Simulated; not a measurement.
# GeS and SnS: how the bands change down the column

GeS and SnS in single layers of one structure, both computed with PBE. They differ in one element alone, Ge and Sn, which stand in one column of the periodic table. Each panel has its zero at its own valence-band top.

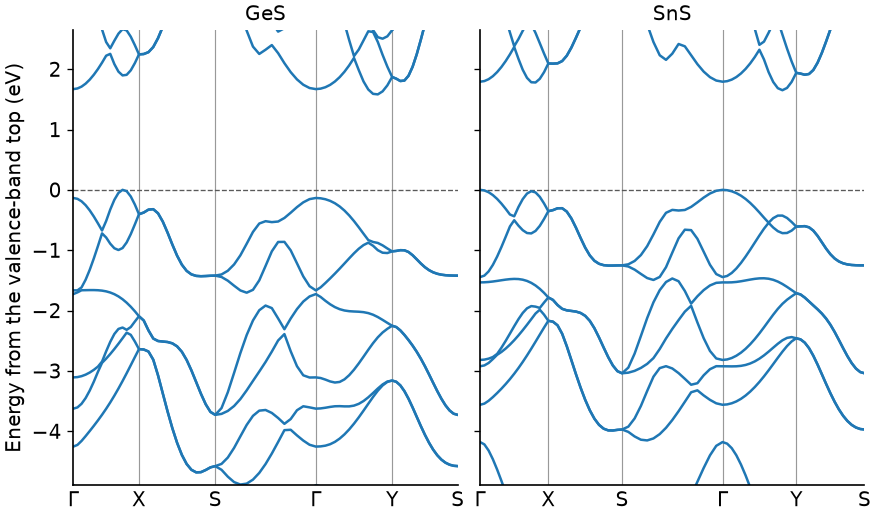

| compound | a (Å) | gap on the path (eV) | kind | valence top | conduction bottom |
| --- | --- | --- | --- | --- | --- |
| GeS | 4.28 | 1.58 | indirect | between X and Γ (about 25 % of the way from X) | between Y and Γ (about 19 % of the way from Y) |
| SnS | 4.38 | 1.65 | indirect | Γ | between Y and Γ (about 19 % of the way from Y) |

From GeS to SnS the gap rises, from 1.58 to 1.65 eV. Both gaps are indirect on this path. Spin–orbit coupling is left out, which matters most for the heaviest of them.

Measured cost of the runs behind these results (SCF, bands and DOS, PBE-D3(BJ), 4 atoms, k-mesh 10×12×1, cutoff 420 eV), on shared hosts:

| formula | hardware | wall time |
| --- | --- | --- |
| GeS | 2 threads of Arm Neoverse V2 | 28 s |
| SnS | 2 threads of AMD EPYC 7R43 (Zen 3) | 2.3 min |
